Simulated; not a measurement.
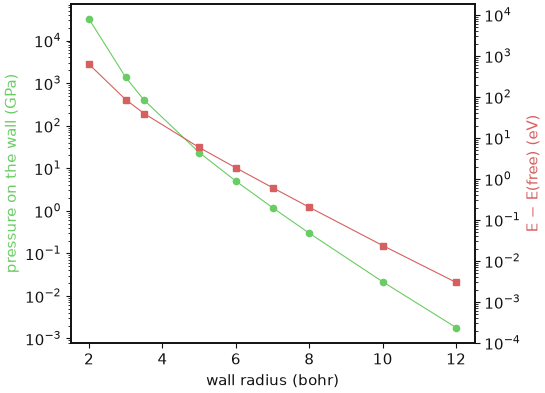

The neutral rutherfordium atom; electrons: [Rn] 5f14 6d2 7s2 (high spin). It is put inside a hard spherical wall of varying radius. Theory: scalar-relativistic Kohn-Sham, LDA (Slater exchange, Perdew-Wang correlation), spin-polarised, spherical densities, finite nucleus (computed with the in-house radial solver). The plot shows the pressure on the wall (left axis) and the energy above the free species (right axis).

Read the pressure and the energy cost of confinement.

The pressure grows from 0.0018 GPa at 12 bohr through 5.0 GPa at 6 bohr to 32000 GPa at 2 bohr, and the energy above the free species from 0.00298 eV through 1.86 eV to 622.5 eV. The pressure is −dE/dV with V = 4πR³/3.

Cost: 11 timed runs behind this took 0.35 to 0.43 s of wall time each (median 0.39 s), on one thread (processor not recorded).
